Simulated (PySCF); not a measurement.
## Geometry relaxation of LiO

LiO (lithium oxide), multiplicity 2, SMILES [Li][O], computed with HF/def2-QZVPP, UHF (PySCF 2.14.0).

The geometry comes from this level: GFN2-xTB symmetrised. Figures and captions count atoms from 1; the log counts them from 0 in places.

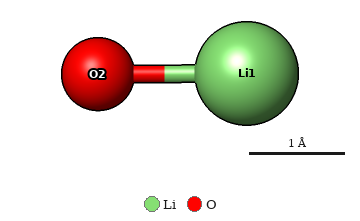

**Figure 1.** The starting structure (ball-and-stick view, seen on its broad side; atoms are numbered from 1 in the order of the input). Sticks mark near contacts.

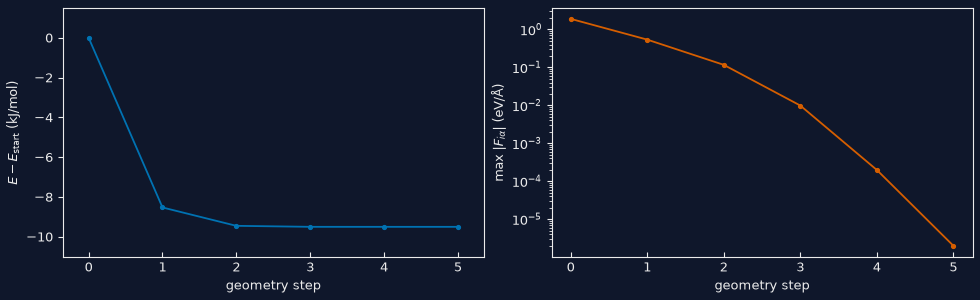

**Figure 2.** Progress of the relaxation, step by step (steps are counted from 0).

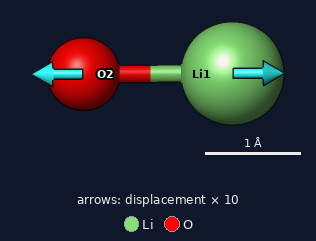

**Figure 3.** The starting structure with the displacements as teal arrows, magnified 10 times (ball-and-stick view, seen at a tilt). The two geometries are laid on each other by the best rigid fit. The largest moves after the best rigid fit, 0.056 Å, are those of Li1 and O2. Largest moves by element: Li 0.056 Å, O 0.056 Å. Among the contacts that change: Li1–O2 1.566 → 1.679 Å. After 5 geometry steps the energy has fallen by 9.50 kJ/mol. The largest force component goes from 1.9 to under 0.0001 eV/Å. (Atoms are counted from 1 in the order of the input.)

The input and output of the run follow.

## Input (run.py)
```python
# lithium oxide
from pyscf import gto, scf, symm
from pyscf.hessian import thermo
from pyscf.geomopt.geometric_solver import kernel as optimise

molecule = gto.M(
    atom='''
Li     0.000000     0.000000    -0.782900
O      0.000000     0.000000     0.782900
''',
    verbose=3,
    spin=1,
    basis='def2-qzvpp',
    max_memory=1860,
    charge=0,
)

mf = scf.UHF(molecule)
mf.conv_tol = 1e-10
converged, mol_eq = optimise(mf, maxsteps=60, convergence_set='GAU_TIGHT')
print('converged:', converged)
print(mol_eq.tostring())

mf.reset(mol_eq)
molecule = mol_eq
mf.kernel()
if not mf.converged:
    mf = mf.newton().run(mf.mo_coeff, mf.mo_occ)
e_final = mf.e_tot
print('E(%s) = %.9f' % ('HF', e_final))
hess = mf.Hessian().kernel()
modes = thermo.harmonic_analysis(molecule, hess)
thermo.dump_normal_mode(molecule, modes)
symm.geom.TOLERANCE = 1e-3  # for the symmetry number
th = thermo.thermo(mf, modes['freq_au'], 298.15, 101325)
thermo.dump_thermo(molecule, th)
```

Command:
```bash
OMP_NUM_THREADS=1 python run.py
```

## Log
```
#|     Arguments passed to driver run_optimizer():      |#
convergence_set           GAU_TIGHT
customengine              <pyscf.geomopt.geometric_solver.PySCFEngine object>
maxiter                   60
----------------------------------------------------------
Custom engine selected.
Bonds will be generated from interatomic distances less than 1.20 times sum of covalent radii
6 internal coordinates being used (instead of 6 Cartesians)
Internal coordinate system (atoms numbered from 1):
Distance 1-2
Translation-X 1-2
Translation-Y 1-2
Translation-Z 1-2
Rotation-A 1-2
Rotation-B 1-2
Rotation-C 1-2
<class 'geometric.internal.Distance'> : 1
<class 'geometric.internal.TranslationX'> : 1
<class 'geometric.internal.TranslationY'> : 1
<class 'geometric.internal.TranslationZ'> : 1
<class 'geometric.internal.RotationA'> : 1
<class 'geometric.internal.RotationB'> : 1
<class 'geometric.internal.RotationC'> : 1
> ===== Optimization Info: ====
> Job type: Energy minimization
> Maximum number of optimization cycles: 60
> Initial / maximum trust radius (Angstrom): 0.100 / 0.300
> Convergence Criteria:
> Will converge when all 5 criteria are reached:
>  |Delta-E| < 1.00e-06
>  RMS-Grad  < 1.00e-05
>  Max-Grad  < 1.50e-05
>  RMS-Disp  < 4.00e-05
>  Max-Disp  < 6.00e-05
> === End Optimization Info ===

Geometry optimization cycle 1
Cartesian coordinates (Angstrom)
 Atom        New coordinates             dX        dY        dZ
  Li   0.000000   0.000000  -0.782900    0.000000  0.000000  0.000000
   O   0.000000   0.000000   0.782900    0.000000  0.000000  0.000000

WARN: Mole.unit (angstrom) is changed to Bohr

WARN: HOMO -0.466771640836853 >= LUMO -0.466771640836853

converged SCF energy = -82.3136391109989  <S^2> = 0.75842428  2S+1 = 2.0084066
--------------- UHF_Scanner gradients ---------------
         x                y                z
0 Li    -0.0000000000    -0.0000000000     0.0371128266
1 O     0.0000000000     0.0000000000    -0.0371128266
----------------------------------------------
cycle 1: E = -82.313639111  dE = -82.3136  norm(grad) = 0.0524855
Step    0 : Gradient = 3.711e-02/3.711e-02 (rms/max) Energy = -82.3136391110
Hessian Eigenvalues: 5.00000e-02 5.00000e-02 5.00000e-02 ... 5.00000e-02 5.00000e-02 2.63504e-01

Geometry optimization cycle 2
Cartesian coordinates (Angstrom)
 Atom        New coordinates             dX        dY        dZ
  Li   0.000000   0.000000  -0.820166    0.000000  0.000000 -0.037266
   O  -0.000000  -0.000000   0.820166   -0.000000 -0.000000  0.037266
converged SCF energy = -82.3168875398073  <S^2> = 0.75895319  2S+1 = 2.0089332
--------------- UHF_Scanner gradients ---------------
         x                y                z
0 Li    -0.0000000000    -0.0000000000     0.0105260119
1 O     0.0000000000     0.0000000000    -0.0105260119
----------------------------------------------
cycle 2: E = -82.3168875398  dE = -0.00324843  norm(grad) = 0.014886
Step    1 : Displace = 3.727e-02/3.727e-02 (rms/max) Trust = 1.000e-01 (=) Grad = 1.053e-02/1.053e-02 (rms/max) E (change) = -82.3168875398 (-3.248e-03) Quality = 1.243
Hessian Eigenvalues: 5.00000e-02 5.00000e-02 5.00000e-02 ... 5.00000e-02 5.00000e-02 1.88768e-01

Geometry optimization cycle 3
Cartesian coordinates (Angstrom)
 Atom        New coordinates             dX        dY        dZ
  Li   0.000000   0.000000  -0.834919   -0.000000  0.000000 -0.014754
   O  -0.000000  -0.000000   0.834919    0.000000 -0.000000  0.014754
converged SCF energy = -82.3172392588387  <S^2> = 0.75917688  2S+1 = 2.0091559
--------------- UHF_Scanner gradients ---------------
         x                y                z
0 Li    -0.0000000000     0.0000000000     0.0022774831
1 O     0.0000000000    -0.0000000000    -0.0022774831
----------------------------------------------
cycle 3: E = -82.3172392588  dE = -0.000351719  norm(grad) = 0.00322085
Step    2 : Displace = 1.475e-02/1.475e-02 (rms/max) Trust = 1.414e-01 (+) Grad = 2.277e-03/2.277e-03 (rms/max) E (change) = -82.3172392588 (-3.517e-04) Quality = 1.198
Hessian Eigenvalues: 5.00000e-02 5.00000e-02 5.00000e-02 ... 5.00000e-02 5.00000e-02 1.47925e-01

Geometry optimization cycle 4
Cartesian coordinates (Angstrom)
 Atom        New coordinates             dX        dY        dZ
  Li   0.000000   0.000000  -0.838993    0.000000 -0.000000 -0.004074
   O  -0.000000  -0.000000   0.838993   -0.000000  0.000000  0.004074
converged SCF energy = -82.3172581724201  <S^2> = 0.7592406  2S+1 = 2.0092194
--------------- UHF_Scanner gradients ---------------
         x                y                z
0 Li     0.0000000000     0.0000000000     0.0001926535
1 O    -0.0000000000    -0.0000000000    -0.0001926535
----------------------------------------------
cycle 4: E = -82.3172581724  dE = -1.89136e-05  norm(grad) = 0.000272453
Step    3 : Displace = 4.074e-03/4.074e-03 (rms/max) Trust = 2.000e-01 (+) Grad = 1.927e-04/1.927e-04 (rms/max) E (change) = -82.3172581724 (-1.891e-05) Quality = 1.079
Hessian Eigenvalues: 5.00000e-02 5.00000e-02 5.00000e-02 ... 5.00000e-02 5.00000e-02 1.35412e-01

Geometry optimization cycle 5
Cartesian coordinates (Angstrom)
 Atom        New coordinates             dX        dY        dZ
  Li   0.000000  -0.000000  -0.839370   -0.000000 -0.000000 -0.000376
   O  -0.000000   0.000000   0.839370    0.000000  0.000000  0.000376
converged SCF energy = -82.3172583122319  <S^2> = 0.75924636  2S+1 = 2.0092251
--------------- UHF_Scanner gradients ---------------
         x                y                z
0 Li     0.0000000000    -0.0000000000     0.0000038688
1 O    -0.0000000000     0.0000000000    -0.0000038688
----------------------------------------------
cycle 5: E = -82.3172583122  dE = -1.39812e-07  norm(grad) = 5.47131e-06
Step    4 : Displace = 3.764e-04/3.764e-04 (rms/max) Trust = 2.828e-01 (+) Grad = 3.869e-06/3.869e-06 (rms/max) E (change) = -82.3172583122 (-1.398e-07) Quality = 1.020
Hessian Eigenvalues: 5.00000e-02 5.00000e-02 5.00000e-02 ... 5.00000e-02 5.00000e-02 1.32693e-01

Geometry optimization cycle 6
Cartesian coordinates (Angstrom)
 Atom        New coordinates             dX        dY        dZ
  Li   0.000000   0.000000  -0.839377   -0.000000  0.000000 -0.000008
   O  -0.000000  -0.000000   0.839377    0.000000 -0.000000  0.000008
converged SCF energy = -82.3172583122953  <S^2> = 0.75924687  2S+1 = 2.0092256
--------------- UHF_Scanner gradients ---------------
         x                y                z
0 Li    -0.0000000000     0.0000000000     0.0000000427
1 O     0.0000000000    -0.0000000000    -0.0000000427
----------------------------------------------
cycle 6: E = -82.3172583123  dE = -6.33378e-11  norm(grad) = 6.04484e-08
Step    5 : Displace = 7.714e-06/7.714e-06 (rms/max) Trust = 3.000e-01 (+) Grad = 4.274e-08/4.274e-08 (rms/max) E (change) = -82.3172583123 (-6.334e-11) Quality = 1.123
Hessian Eigenvalues: 5.00000e-02 5.00000e-02 5.00000e-02 ... 5.00000e-02 5.00000e-02 1.32693e-01
Converged! =D

converged: True
Li          0.00000000        0.00000000       -0.83937730
O          -0.00000000       -0.00000000        0.83937730

WARN: HOMO -0.452916312746713 >= LUMO -0.452916312746713

converged SCF energy = -82.3172583122956  <S^2> = 0.75924711  2S+1 = 2.0092258
E(HF) = -82.317258312
Mode                                 0
Irrep
Freq [cm^-1]                      850.0858
Reduced mass [au]                   8.3746
Force const [Dyne/A]                3.5657
Char temp [K]                    1223.0842
Normal mode                   x     y     z
       0  Li                -0.00 -0.00  0.32
       1   O                 0.00  0.00 -0.14
temperature 298.1500 [K]
pressure 101325.00 [Pa]
Rotational constants [GHz] inf 37.04801 37.04801
Symmetry number 1
Zero-point energy (ZPE) 0.00194 [Eh]   5084.642 [J/mol]
                           tot       elec      trans        rot        vib
Entropy [J/mol/K]       205.195      5.763    147.818     50.902      0.712
Cv [J/mol/K]             23.178      0.000     12.472      8.314      2.392
Cp [J/mol/K]             31.493      0.000     20.786      8.314      2.392
Internal energy [J/mol]                      3718.434   2478.956   5255.624
Internal energy [Eh]   -82.31290  -82.31726
Enthalpy [J/mol]                             6197.391   2478.956   5255.624
Enthalpy [Eh]          -82.31195
Gibbs free energy [J/mol]                  -37874.430 -12697.446   5043.309
Gibbs free energy [Eh] -82.33525
```

## Trajectory as extended XYZ (Å, eV, eV/Å), 6 frames, from step=0 to step=5
```
2
Properties=species:S:1:pos:R:3:forces:R:3 step=0 energy=-2239.86823
Li    0.0000    0.0000   -0.7829    0.0000   0.0000  -1.9084
O     0.0000    0.0000    0.7829    0.0000   0.0000   1.9084
2
Properties=species:S:1:pos:R:3:forces:R:3 step=1 energy=-2239.95662
Li    0.0000    0.0000   -0.8202    0.0000   0.0000  -0.5413
O     0.0000    0.0000    0.8202    0.0000   0.0000   0.5413
2
Properties=species:S:1:pos:R:3:forces:R:3 step=2 energy=-2239.96619
Li    0.0000    0.0000   -0.8349    0.0000   0.0000  -0.1171
O     0.0000    0.0000    0.8349    0.0000   0.0000   0.1171
2
Properties=species:S:1:pos:R:3:forces:R:3 step=3 energy=-2239.96671
Li    0.0000    0.0000   -0.8390    0.0000   0.0000  -0.0099
O     0.0000    0.0000    0.8390    0.0000   0.0000   0.0099
2
Properties=species:S:1:pos:R:3:forces:R:3 step=4 energy=-2239.96671
Li    0.0000    0.0000   -0.8394    0.0000   0.0000  -0.0002
O     0.0000    0.0000    0.8394    0.0000   0.0000   0.0002
2
Properties=species:S:1:pos:R:3:forces:R:3 step=5 energy=-2239.96671
Li    0.0000    0.0000   -0.8394    0.0000   0.0000   0.0000
O     0.0000    0.0000    0.8394    0.0000   0.0000   0.0000
```

## Results in brief

| quantity | value |
| --- | --- |
| outcome | converged |
| total energy | −82.317258 hartree |
| basis functions | 92 |
| ⟨S²⟩ | 0.759 |
| zero-point energy | 0.001937 hartree |
| dipole moment | 6.76 D |
| wavenumbers, lowest and highest | 850 cm⁻¹ |
| hardware | 1 thread of Arm Neoverse V1, 24 GiB of memory available, shared host |
| wall time | 71 s |
| peak memory | 0.25 GiB |
